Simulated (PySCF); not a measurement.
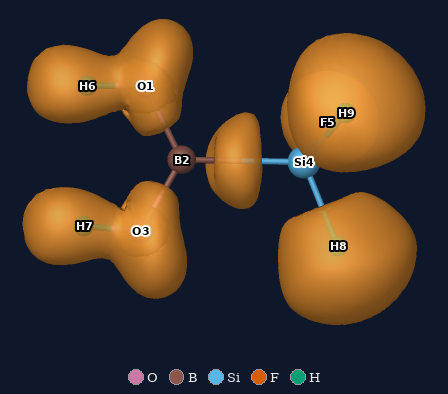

*BFH₄O₂Si (SMILES OB(O)[SiH2]F). Isosurface of the electron localisation function at 0.75 (orange), seen across its widest extent. Only the valence region is drawn (cores and ρ < 0.01 e/Å³ removed).*

Geometry: PBE0-D3(BJ)/def2-SVP.

Computed with PySCF, PBE0/pcSseg-1, SCF density, gas phase, non-relativistic.

The calculation's input:

```
{"job": {"kind": "nmr", "xc": "PBE0", "basis": "pcSseg-1"}, "charge": 0, "multiplicity": 1}
O      1.334853     0.581462     0.872718
B      0.569739    -0.180852     0.047306
O      1.014940    -1.286879    -0.607365
Si    -1.357899     0.405223    -0.222259
F     -2.138024     0.388773     1.216597
H      2.240204     0.276167     1.006955
H      1.940922    -1.511262    -0.453450
H     -2.111808    -0.494398    -1.145272
H     -1.436669     1.803741    -0.747212
```

Launched as:

```sh
OMP_NUM_THREADS=1 python probes_run.py task.json out
```

**Where are the electrons localised?**

At this value the surface marks out one region between bonded B–Si atoms (shared pairs), two regions around hydrogen nuclei, one region wrapped around F (its lone pairs, merged into a ring or cap) and two joined regions spread over several atoms (H, O), in which their bonds and any lone pairs are merged.

Values along some short contacts:
B–O (1.36 Å): the ELF peaks at about 0.90 between the atoms: a polar covalent bond. Si–F (1.64 Å): the ELF peaks at about 0.85 in the valence shell of F, 0.6 Å from its nucleus, and is about 0.50 at the midpoint.

The PBE0/pcSseg-1 NMR shielding run behind this (9 atoms in its input) needed 16 s on one thread of Arm Neoverse N1, with a peak memory of 0.52 GiB. The host was shared with other jobs.
